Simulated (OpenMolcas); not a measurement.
**AlH (SMILES [AlH]): a chain of runs**

Wanted: a single-point energy (UHF/pcseg-0), then a single-point energy (CASSCF(2,2)/pcseg-0), then a single-point energy (CASPT2(2,2)/pcseg-0), then a single-point energy (SC-NEVPT2(2,2)/pcseg-0), then the energy (MRCI(2,2)/pcseg-0) of AlH. 

Program for the calculation: OpenMolcas 26.06.

## (1) The system as given

AlH has 2 atoms, charge 0, and is taken as a singlet. As SMILES, `[AlH]`. The Al1–H2 distance was set to 4.034 Å, away from the relaxed value.

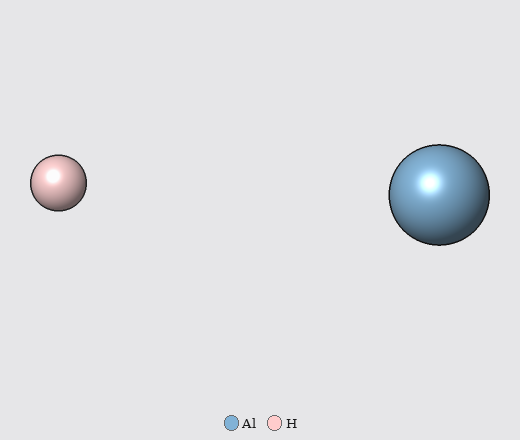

Viewed from a chosen angle; aluminium light blue, hydrogen pink.

## (2) A single-point energy at UHF/pcseg-0 (run 1)

step1.input reads:

```
&GATEWAY
BasLib = $CurrDir
Coord
2
angstrom
Al       0.000000       0.000000      -2.420230
H        0.000000       0.000000       1.613470
Basis = pcseg-0
Group = NoSym
&SEWARD
&SCF
UHF
Scramble = 0.25
PrOrbitals = 1 1
```

The basis set pcseg-0 is read from a file made from the Basis Set Exchange's data (not shown).

Command:

```
$ export MOLCAS_MEM=1860
$ pymolcas step1.input > step1.log
```

The log of the run, cut to the lines that bear on the results:

```text
--- Start Module: gateway ---
[...]
--- Stop Module: gateway /rc=_RC_ALL_IS_WELL_ ---
--- Start Module: seward ---
[...]
      Basis functions           15
--- Stop Module: seward /rc=_RC_ALL_IS_WELL_ ---
--- Start Module: scf ---
[...]
       Convergence after  44 Iterations
[...]
::    Total SCF energy                               -242.0726722971
[...]
      Total spin, S                                     0.6058110715
[...]
      Total electronic charge=   14.000000
      Total            charge=   -0.000000
[...]
      Dipole Moment (debye):
      Origin of the operator (angstrom)=    0.0000    0.0000   -2.2750
                   X=  2.5483E-06               Y= -3.3686E-05               Z= -3.0663E-01           Total=  3.0663E-01
      Quadrupole Moment (debye*angstrom):
[...]
--- Stop Module: scf /rc=_RC_ALL_IS_WELL_ ---
[...]
```

It took 3.6 s on 1 thread of Intel Xeon Platinum 8259CL at 2.50GHz (Skylake/Cascade Lake), shared host; peak memory 0.37 GiB.

## (3) The energy at CASSCF(2,2)/pcseg-0 (run 2)

step2.inp reads:

```
* AlH CASSCF

&GATEWAY
 BasLib=$CurrDir
 Coord
 2
 angstrom
 Al       0.000000       0.000000      -2.420230
 H        0.000000       0.000000       1.613470
 Basis=pcseg-0
 Group=NoSym

&SEWARD

&RASSCF
 FileOrb=$CurrDir/step1.UnaOrb
 Spin=1
 Nactel=2 0 0
 Inactive=6
 Ras2=2
 OrbListing=Nothing
```

The basis set pcseg-0 is read from a file made from the Basis Set Exchange's data (not shown).

Command:

```
$ export MOLCAS_MEM=1860
$ pymolcas step2.inp > step2.log
```

The log of the run, cut to the lines that bear on the results:

```text
--- Start Module: gateway ---
[...]
--- Stop Module: gateway /rc=_RC_ALL_IS_WELL_ ---
--- Start Module: seward ---
[...]
      Basis functions           15
--- Stop Module: seward /rc=_RC_ALL_IS_WELL_ ---
[...]
--- Start Module: rasscf ---
[...]
      Number of active orbitals                  2
[...]
      Spin quantum number                      0.0
[...]
      Active orbitals                            2
[...]
      Number of CSFs                             3
[...]
      Number of root(s) required                 1
[...]
      Convergence after 16 iterations
[...]
      printout of CI-coefficients larger than  0.05 for root  1
      energy=    -242.075777
      conf/sym  11     Coeff  Weight
             1  20  -0.82206 0.67578
             3  02   0.56940 0.32422
      Natural orbitals and occupation numbers for root  1
      sym 1:   1.351561   0.648439
      ************************************************************************************************************************
      *                                                    Final results                                                     *
[...]
::    RASSCF root number  1 Total energy:   -242.07577727
[...]
      Total electronic charge=   14.000000
      Total            charge=   -0.000000
[...]
      Dipole Moment (debye):
      Origin of the operator (angstrom)=    0.0000    0.0000   -2.2750
                   X= -4.9926E-06               Y=  1.5136E-06               Z= -8.2134E-01           Total=  8.2134E-01
      Quadrupole Moment (debye*angstrom):
[...]
--- Stop Module: rasscf /rc=_RC_ALL_IS_WELL_ ---
[...]
```

It took 2.9 s on 1 thread of Intel Xeon Platinum 8259CL at 2.50GHz (Skylake/Cascade Lake), shared host; peak memory 0.37 GiB.

## (4) A single-point energy at CASPT2(2,2)/pcseg-0 (run 3)

step3.input reads:

```
&gateway
 baslib=$CurrDir
 coord
 2
 angstrom
 Al       0.000000       0.000000      -2.420230
 H        0.000000       0.000000       1.613470
 basis=pcseg-0
 group=NoSym

&seward

&rasscf
 fileorb=$CurrDir/step2.RasOrb
 spin=1
 nactel=2 0 0
 inactive=6
 ras2=2
 orblisting=Nothing

&caspt2
 imaginary=0.1
 frozen=5
```

The basis set pcseg-0 is read from a file made from the Basis Set Exchange's data (not shown).

Command:

```
$ export MOLCAS_MEM=1860
$ pymolcas step3.input > step3.log
```

The log of the run, cut to the lines that bear on the results:

```text
--- Start Module: gateway ---
[...]
--- Stop Module: gateway /rc=_RC_ALL_IS_WELL_ ---
[...]
      Basis functions           15
[...]
--- Start Module: rasscf ---
[...]
      Number of active orbitals                  2
[...]
      Spin quantum number                      0.0
[...]
      Active orbitals                            2
[...]
      Number of CSFs                             3
[...]
      Number of root(s) required                 1
[...]
      Convergence after  4 iterations
[...]
      printout of CI-coefficients larger than  0.05 for root  1
      energy=    -242.075777
      conf/sym  11     Coeff  Weight
             1  20  -0.82206 0.67578
             3  02   0.56941 0.32422
      Natural orbitals and occupation numbers for root  1
      sym 1:   1.351550   0.648450
      ************************************************************************************************************************
      *                                                    Final results                                                     *
[...]
::    RASSCF root number  1 Total energy:   -242.07577727
[...]
      Total electronic charge=   14.000000
      Total            charge=   -0.000000
[...]
      Dipole Moment (debye):
      Origin of the operator (angstrom)=    0.0000    0.0000   -2.2750
                   X= -3.6468E-06               Y=  1.0207E-06               Z= -8.2137E-01           Total=  8.2137E-01
      Quadrupole Moment (debye*angstrom):
[...]
--- Stop Module: rasscf /rc=_RC_ALL_IS_WELL_ ---
--- Start Module: caspt2 ---
[...]
 ###    WARNING: User changed nr of frozen orbitals.                         ###
 ###############################################################################
[...]
      E2 (Variational):          -0.0159980711
      Total energy:            -242.0917753449
[...]
      Reference weight:           0.98554
[...]
::    CASPT2 Root  1     Total energy:   -242.09177534
[...]
--- Stop Module: caspt2 /rc=_RC_ALL_IS_WELL_ ---
[...]
```

It took 2.8 s on 1 thread of Intel Xeon Platinum 8259CL at 2.50GHz (Skylake/Cascade Lake), shared host; peak memory 0.37 GiB.

## (5) A single-point energy at SC-NEVPT2(2,2)/pcseg-0 (run 4)

step4.inp reads:

```
&GATEWAY
 BasLib = $CurrDir
 Coord
 2
 angstrom
 Al       0.000000       0.000000      -2.420230
 H        0.000000       0.000000       1.613470
 Basis = pcseg-0
 Group = NoSym

&SEWARD

&RASSCF
 FileOrb = $CurrDir/step2.RasOrb
 Spin = 1
 Nactel = 2 0 0
 Inactive = 6
 Ras2 = 2
 OrbListing = Nothing

&CASPT2
 SC-NEVPT2
 Frozen = 5
```

The basis set pcseg-0 is read from a file made from the Basis Set Exchange's data (not shown).

Command:

```
$ export MOLCAS_MEM=1860
$ pymolcas step4.inp > step4.log
```

The log of the run, cut to the lines that bear on the results:

```text
--- Start Module: gateway ---
[...]
--- Stop Module: gateway /rc=_RC_ALL_IS_WELL_ ---
[...]
      Basis functions           15
[...]
--- Start Module: rasscf ---
[...]
      Number of active orbitals                  2
[...]
      Spin quantum number                      0.0
[...]
      Active orbitals                            2
[...]
      Number of CSFs                             3
[...]
      Number of root(s) required                 1
[...]
      Convergence after  4 iterations
[...]
      printout of CI-coefficients larger than  0.05 for root  1
      energy=    -242.075777
      conf/sym  11     Coeff  Weight
             1  20  -0.82206 0.67578
             3  02   0.56941 0.32422
      Natural orbitals and occupation numbers for root  1
      sym 1:   1.351550   0.648450
      ************************************************************************************************************************
      *                                                    Final results                                                     *
[...]
::    RASSCF root number  1 Total energy:   -242.07577727
[...]
      Total electronic charge=   14.000000
      Total            charge=   -0.000000
[...]
      Dipole Moment (debye):
      Origin of the operator (angstrom)=    0.0000    0.0000   -2.2750
                   X= -3.6468E-06               Y=  1.0207E-06               Z= -8.2137E-01           Total=  8.2137E-01
      Quadrupole Moment (debye*angstrom):
[...]
--- Stop Module: rasscf /rc=_RC_ALL_IS_WELL_ ---
--- Start Module: caspt2 ---
[...]
 ###    WARNING: User changed nr of frozen orbitals.                         ###
 ###############################################################################
[...]
      E2 (Variational):          -0.0157800879
[...]
      E2 (Variational):          -0.0157768038
      Total energy:            -242.0915540776
[...]
      Reference weight:           0.98574
[...]
::    SC-NEVPT2 Root  1     Total energy:   -242.09155408
[...]
--- Stop Module: caspt2 /rc=_RC_ALL_IS_WELL_ ---
[...]
```

Run time: 2.9 s. Hardware: 1 thread of Intel Xeon Platinum 8259CL at 2.50GHz (Skylake/Cascade Lake), shared host; peak memory 0.37 GiB.

## (6) The energy at MRCI(2,2)/pcseg-0 (run 5)

step5.inp reads:

```
* AlH MRCI
>>> EXPORT MOLCAS_PRINT=2
&GATEWAY
BasLib=$CurrDir
Coord
2
angstrom
Al       0.000000       0.000000      -2.420230
H        0.000000       0.000000       1.613470
Basis=pcseg-0
Group=NoSym
&SEWARD
&RASSCF
FileOrb=$CurrDir/step2.RasOrb
Spin=1
Nactel=2 0 0
Inactive=6
Ras2=2
OrbListing=Nothing
&MOTRA
LumOrb
Frozen=5
&GUGA
Electrons=4
Spin=1
Inactive=1
Active=2
CIAll=1
&MRCI
SDCI
```

The basis set pcseg-0 is read from a file made from the Basis Set Exchange's data (not shown).

Command:

```
$ export MOLCAS_MEM=1860
$ pymolcas step5.inp > step5.log
```

The log of the run, cut to the lines that bear on the results:

```text
--- Start Module: gateway ---
[...]
--- Stop Module: gateway /rc=_RC_ALL_IS_WELL_ ---
[...]
      Basis functions           15
[...]
      Number of active orbitals                  2
[...]
      Spin quantum number                      0.0
[...]
      Active orbitals                            2
[...]
      Number of CSFs                             3
[...]
      Number of root(s) required                 1
[...]
      Convergence after  4 iterations
[...]
      printout of CI-coefficients larger than  0.05 for root  1
      energy=    -242.075777
      conf/sym  11     Coeff  Weight
             1  20  -0.82206 0.67578
             3  02   0.56941 0.32422
      Natural orbitals and occupation numbers for root  1
      sym 1:   1.351550   0.648450
      ************************************************************************************************************************
      *                                                    Final results                                                     *
[...]
::    RASSCF root number  1 Total energy:   -242.07577727
[...]
      Dipole Moment (debye):
      Origin of the operator (angstrom)=    0.0000    0.0000   -2.2750
                   X= -3.6468E-06               Y=  1.0207E-06               Z= -8.2137E-01           Total=  8.2137E-01
      Quadrupole Moment (debye*angstrom):
[...]
      *** WARNING: Default frozen orbitals is overwritten by user input.
      *** Default values:   2
[...]
--- Start Module: guga ---
[...]
--- Stop Module: guga /rc=_RC_ALL_IS_WELL_ ---
--- Start Module: mrci ---
[...]
       (But an ACPF correction will be computed)
       USE THE DEFAULT ACPF G-VALUE GFAC=  0.50000000000000000
[...]
                      CI ENERGY:  -242.10237457
[...]
                ACPF CORRECTION:    -0.00059516
[...]
      Total electronic charge=   14.000000
      Total            charge=    0.000000
[...]
     ACPF CORRECTION:     -0.00059516
[...]
  CI State   1     Total energy:   -242.10237457     QDav:     -0.00121756     QACPF:     -0.00059516
[...]
--- Stop Module: mrci /rc=_RC_ALL_IS_WELL_ ---
[...]
```

Wall time 2.4 s (1 thread of Intel Xeon Platinum 8259CL at 2.50GHz (Skylake/Cascade Lake), shared host); peak memory 0.37 GiB.

## (7) Results

```
                                                     quantity          value
                             run 1, UHF/pcseg-0: total energy  -242.07267 Eh
                            run 1, UHF/pcseg-0: dipole moment         0.31 D
                              run 1, UHF/pcseg-0: HOMO energy       -5.68 eV
                              run 1, UHF/pcseg-0: LUMO energy        0.94 eV
                            run 1, UHF/pcseg-0: HOMO–LUMO gap        6.62 eV
                                     run 1, UHF/pcseg-0: ⟨S²⟩          0.973
                     run 2, CASSCF(2,2)/pcseg-0: total energy  -242.07578 Eh
   run 2, CASSCF(2,2)/pcseg-0: dipole moment (CASSCF density)         0.82 D
                     run 3, CASPT2(2,2)/pcseg-0: total energy  -242.09178 Eh
   run 3, CASPT2(2,2)/pcseg-0: dipole moment (CASSCF density)         0.82 D
                  run 4, SC-NEVPT2(2,2)/pcseg-0: total energy  -242.09155 Eh
run 4, SC-NEVPT2(2,2)/pcseg-0: dipole moment (CASSCF density)         0.82 D
                       run 5, MRCI(2,2)/pcseg-0: total energy  -242.10237 Eh
     run 5, MRCI(2,2)/pcseg-0: dipole moment (CASSCF density)         0.82 D
```

What this shows: ⟨S²⟩ (run 1, UHF/pcseg-0) is 0.97 where a pure singlet has 0.00: the reference is spin-contaminated.
